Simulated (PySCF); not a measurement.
# Run report: C7H12, NMR shielding calculation

C7H12, computed with GIAO PBE0/ANO-RCC-VDZP NMR shielding, non-relativistic, gas phase (PySCF 2.14.0).

The geometry comes from this level: GFN2-xTB. It belongs to a series of runs on one base structure; here: PBE0/ANO-RCC-VDZP; aux def2-qzvpp-jkfit; level_shift 0.3. Figures and captions count atoms from 1; the log counts them from 0 in places.

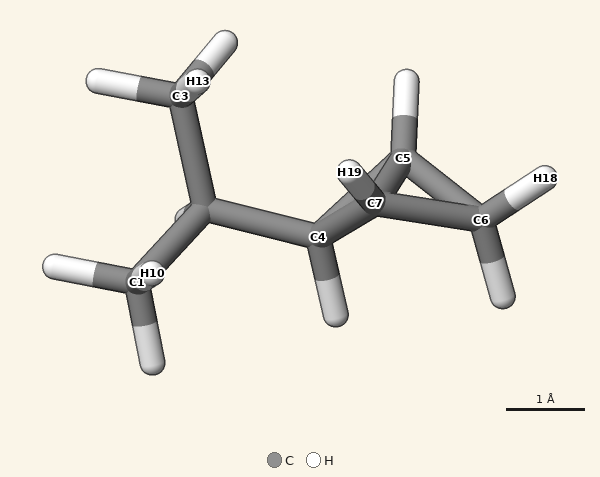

Figure 1. The structure as given in the input (stick view, seen on its broad side; atoms are numbered from 1 in the order of the input). Bond lengths as drawn: C–C 1.48 to 1.53 Å and C–H 1.07 to 1.10 Å.

**Input file**
```
{"job": {"kind": "nmr", "xc": "PBE0", "basis": "ANO-RCC-VDZP", "pop": false, "scf": {"aux": "def2-qzvpp-jkfit", "level_shift": 0.3}}, "charge": 0, "multiplicity": 1}
C     -1.952958    -0.647975     0.610836
C     -0.998204    -0.190603    -0.493502
C     -1.100336     1.320084    -0.686064
C      0.408396    -0.658655    -0.160342
C      1.626306     0.089156    -0.613111
C      2.561256    -0.508491     0.389475
C      1.260391     0.085567     0.824335
H     -2.977563    -0.374366     0.370033
H     -1.904766    -1.727023     0.737431
H     -1.684523    -0.181119     1.555634
H     -1.297779    -0.675770    -1.431139
H     -0.472361     1.652503    -1.508208
H     -0.799167     1.846552     0.215728
H     -2.128286     1.595029    -0.912653
H      0.481297    -1.746847    -0.143083
H      1.779403     0.844530    -1.352205
H      2.683486    -1.586464     0.418318
H      3.468292     0.035795     0.621623
H      1.037312     0.837348     1.549432
```

The first line tells a small driver script what to run in PySCF; the rest is the geometry in Å.

Run as:
```bash
OMP_NUM_THREADS=1 python <driver script> task.json out
```

**What the program printed**
```
final grid: 142920 points
cycle   1  E = -273.6107414782  dE =  9.903e-01  |g| = 2.582e-01  |ddm| = 5.819e+00
cycle   2  E = -273.6325419244  dE = -2.180e-02  |g| = 8.004e-02  |ddm| = 2.763e-01
cycle   3  E = -273.6344931791  dE = -1.951e-03  |g| = 3.216e-02  |ddm| = 9.521e-02
cycle   4  E = -273.6348091952  dE = -3.160e-04  |g| = 6.884e-03  |ddm| = 4.056e-02
cycle   5  E = -273.6348322802  dE = -2.309e-05  |g| = 2.611e-03  |ddm| = 1.764e-02
cycle   6  E = -273.6348357004  dE = -3.420e-06  |g| = 8.320e-04  |ddm| = 7.750e-03
cycle   7  E = -273.6348362062  dE = -5.058e-07  |g| = 3.157e-04  |ddm| = 3.508e-03
cycle   8  E = -273.6348363022  dE = -9.606e-08  |g| = 1.483e-04  |ddm| = 1.627e-03
cycle   9  E = -273.6348363238  dE = -2.160e-08  |g| = 7.197e-05  |ddm| = 7.828e-04
cycle  10  E = -273.6348363291  dE = -5.289e-09  |g| = 3.275e-05  |ddm| = 3.807e-04
cycle  11  E = -273.6348363304  dE = -1.299e-09  |g| = 1.564e-05  |ddm| = 1.899e-04
cycle  12  E = -273.6348363307  dE = -3.218e-10  |g| = 8.073e-06  |ddm| = 9.370e-05
level shift removed, Fock matrix diagonalised once more
converged SCF energy = -273.6348363307

GIAO shielding tensors (ppm)
atom      isotropic    diamagn.    paramagn.     s11        s22        s33       span
  0 C      165.778     239.692     -73.914    150.110    155.755    191.470     41.360
  1 C      160.591     240.948     -80.356    155.246    159.006    167.521     12.274
  2 C      173.342     241.696     -68.354    160.692    167.741    191.592     30.900
  3 C      141.450     242.651    -101.201    112.916    121.237    190.196     77.280
  4 C      188.977     250.435     -61.458    152.461    199.456    215.014     62.552
  5 C      166.708     246.080     -79.372    151.307    152.715    196.103     44.796
  6 C      191.560     248.725     -57.165    158.051    202.753    213.877     55.826
  7 H       30.770      29.265       1.505     26.298     28.146     37.865     11.567
  8 H       30.567      30.021       0.546     26.319     28.347     37.034     10.715
  9 H       31.049      31.380      -0.331     27.104     30.476     35.568      8.463
 10 H       29.830      31.230      -1.400     26.158     27.374     35.959      9.801
 11 H       30.844      31.931      -1.087     25.173     30.478     36.881     11.708
 12 H       31.231      32.859      -1.628     26.915     31.441     35.338      8.423
 13 H       31.022      30.046       0.975     26.370     28.621     38.073     11.703
 14 H       31.256      33.177      -1.921     24.511     30.925     38.333     13.822
 15 H       29.823      34.026      -4.203     22.762     28.760     37.947     15.185
 16 H       31.767      31.619       0.148     25.489     29.085     40.727     15.238
 17 H       30.525      29.810       0.716     24.644     25.626     41.306     16.663
 18 H       29.936      34.173      -4.237     22.914     29.042     37.852     14.939
```

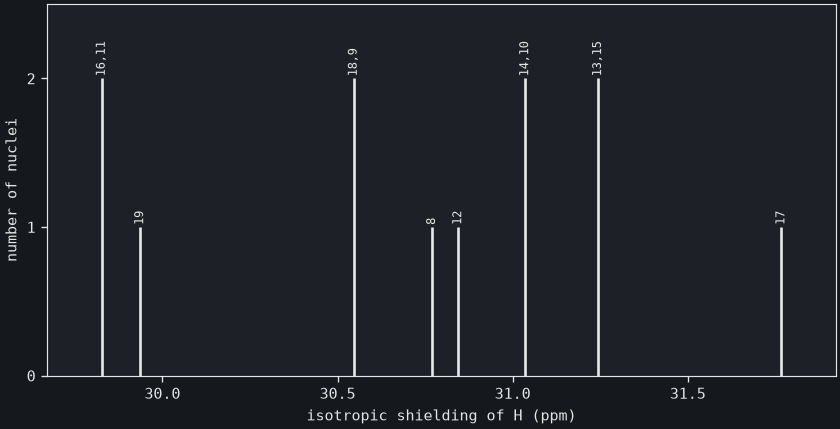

Figure 2. Isotropic shieldings of the hydrogen nuclei in this fixed geometry, labelled by atom number; shielding grows to the right, so chemical shift grows to the left. The least shielded is H16 (29.8 ppm), the most shielded H17 (31.8 ppm).

**Results in brief**

```json
{"quantity": "outcome", "value": "converged"}
{"quantity": "total energy", "value": "−273.634836 hartree"}
{"quantity": "HOMO", "value": "−6.91 eV"}
{"quantity": "LUMO", "value": "0.58 eV"}
{"quantity": "dipole moment", "value": "0.58 D"}
{"quantity": "isotropic shielding, C", "value": "141.4 to 191.6 ppm"}
{"quantity": "isotropic shielding, H", "value": "29.8 to 31.8 ppm"}
{"quantity": "hardware", "value": "1 CPU thread, shared host"}
{"quantity": "wall time", "value": "40 s"}
{"quantity": "peak memory", "value": "0.73 GiB"}
```

**Remarks**

Settings chosen away from the usual ones: PBE0/ANO-RCC-VDZP; aux def2-qzvpp-jkfit; level_shift 0.3.

Hardware used: one thread of Intel Xeon Platinum 8488C. The machine was shared with other jobs.
